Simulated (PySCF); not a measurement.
## Electronic structure of C3H11OPSi2 in real space

Input

```
{"job": {"kind": "nmr", "xc": "PBE0", "basis": "pcSseg-1"}, "charge": 0, "multiplicity": 1}
C     -0.251722     1.638753    -1.094037
C     -0.242824     0.239413    -0.475581
Si     1.271897     0.039821     0.685227
P      3.069890     0.344255    -0.625484
Si    -1.895138    -0.164651     0.358394
C     -1.865924    -2.022561     0.833087
O     -0.886637    -2.720635     0.757831
H     -1.033414     1.729994    -1.846593
H      0.704517     1.856027    -1.571265
H     -0.429857     2.395958    -0.333090
H     -0.106605    -0.482619    -1.289727
H      1.271494     1.137126     1.665464
H      1.266809    -1.237052     1.397115
H      3.108258    -0.958882    -1.090201
H      3.991084     0.078174     0.369991
H     -3.041828     0.013049    -0.541899
H     -2.122204     0.590780     1.593576
H     -2.816557    -2.470632     1.195535
```

Launched as:

```sh
OMP_NUM_THREADS=1 python probes_run.py task.json out
```

Geometry: GFN2-xTB.

Computed with PBE0/pcSseg-1, SCF density, gas phase, non-relativistic in PySCF 2.14.0.

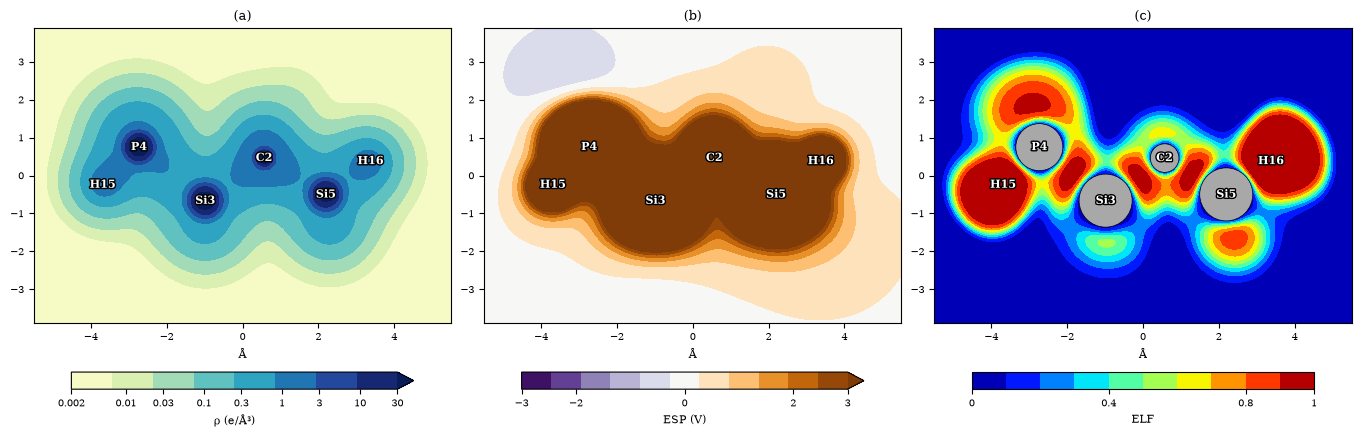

Figure 1. (a) electron density; (b) electrostatic potential; (c) ELF on the plane of atoms C2, Si3 and P4. Grey discs cover the atomic cores in the ELF map.

What does the map show?

The section cuts through C, Si, P and H sites. C–Si (1.89 Å): ρ at the midpoint is about 0.91 e/Å³; the ELF peaks at about 0.95 between the atoms; localised, covalent bonding. Si–P (2.25 Å): the density is about 0.75 e/Å³ at the midpoint; the ELF peaks at about 0.95 between the atoms (localised, covalent bonding). P–H (1.38 Å): ρ is about 1.1 e/Å³ halfway; the ELF climbs to about 1 towards the hydrogen, as it does in any bond to H. Si–H (1.47 Å): ρ at the midpoint is about 0.8 e/Å³; the ELF climbs to about 1 towards the hydrogen. The ELF also peaks beside P4, away from the bonds: lone-pair regions. In this plane, outside the dense part of the molecule, the potential is most negative (−0.6 V) near P4.

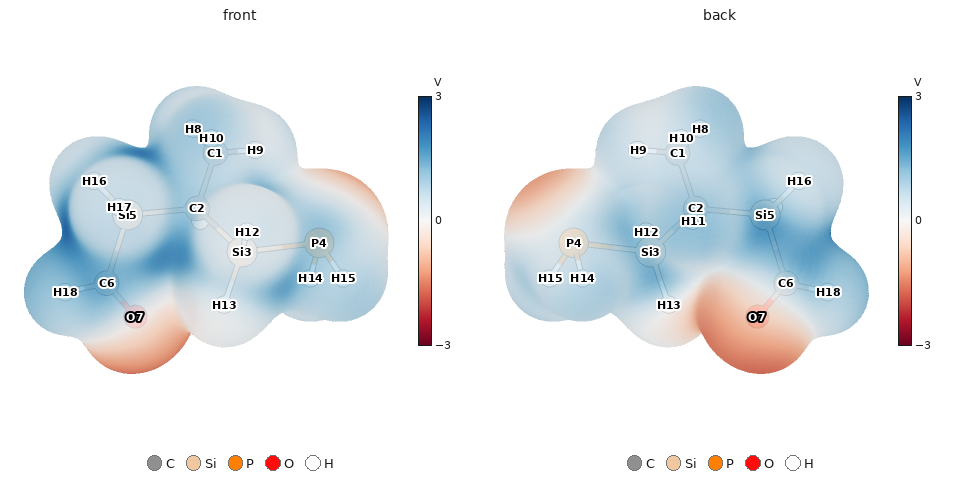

Figure 2. The electrostatic potential painted on the density surface at 0.004 e/bohr³, seen from the front and from behind; red is negative and blue positive.

Where is the surface potential most negative and most positive?

The most negative region (about −1.6 V) lies over O7, the most positive (about +2.1 V) over Si5. O7 is a likely acceptor of a hydrogen bond.

How polar is the molecule by this calculation?

Its dipole moment is 1.87 D.

Time and hardware: the PBE0/pcSseg-1 NMR shielding run behind this (18 atoms in its input) took 48 s of wall time on one thread of Arm Neoverse V1, with a peak memory of 0.88 GiB. The host was shared with other jobs, which can slow a run.
